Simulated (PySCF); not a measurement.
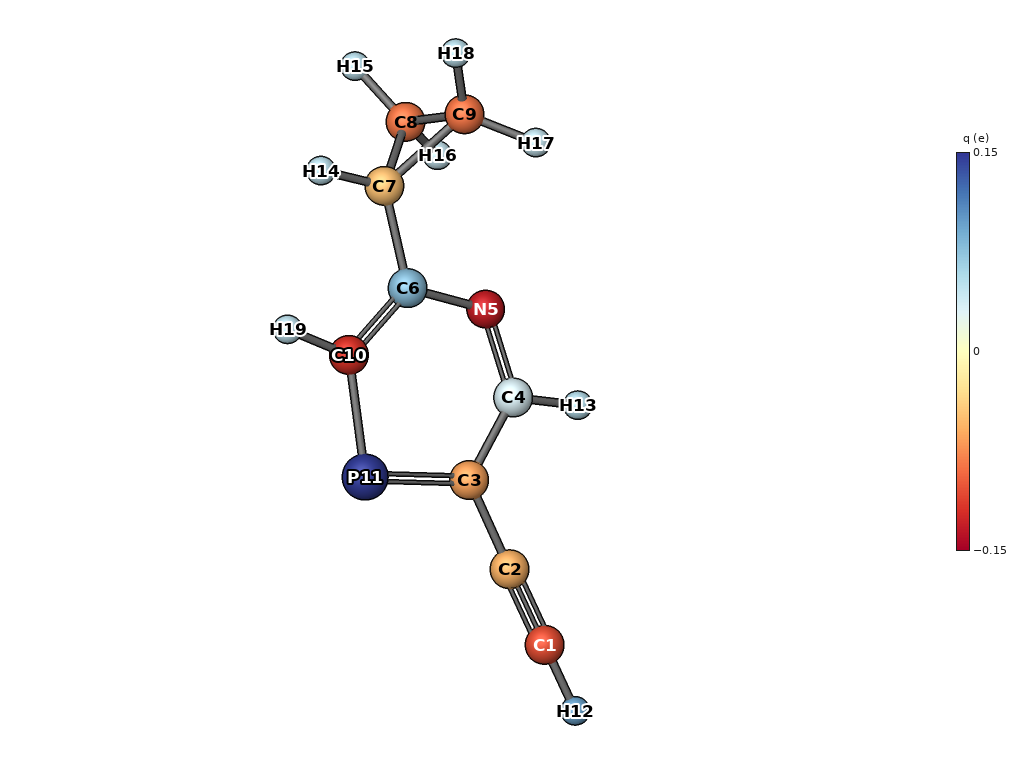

Atoms are coloured by their Hirshfeld charges. The geometry was computed by an optimisation with GFN2-xTB. No frequency run is at hand to confirm it as a minimum. Level of theory: PBE0/pcSseg-1, gas phase (PySCF 2.14.0).

### Which atom carries the highest charge (most positive or least negative)?

P11 (0.15 e).

### And the lowest?

N5 (−0.13 e).

List the Hirshfeld charges.

| atom | value (e) |
| --- | --- |
| C1 | −0.10 |
| C2 | −0.06 |
| C3 | −0.06 |
| C4 | 0.03 |
| N5 | −0.13 |
| C6 | 0.08 |
| C7 | −0.05 |
| C8 | −0.08 |
| C9 | −0.08 |
| C10 | −0.12 |
| P11 | 0.15 |
| H12 | 0.09 |
| H13 | 0.05 |
| H14 | 0.05 |
| H15 | 0.05 |
| H16 | 0.04 |
| H17 | 0.04 |
| H18 | 0.05 |
| H19 | 0.05 |

The geometry is semi-empirical. Around P such bond lengths and angles can be off by a tenth of an ångström or more and by several degrees, and values that hang on the shape move with them.

The PBE0/pcSseg-1 NMR shielding run behind this (19 atoms in its input) needed 2.1 min on one thread (processor not recorded).
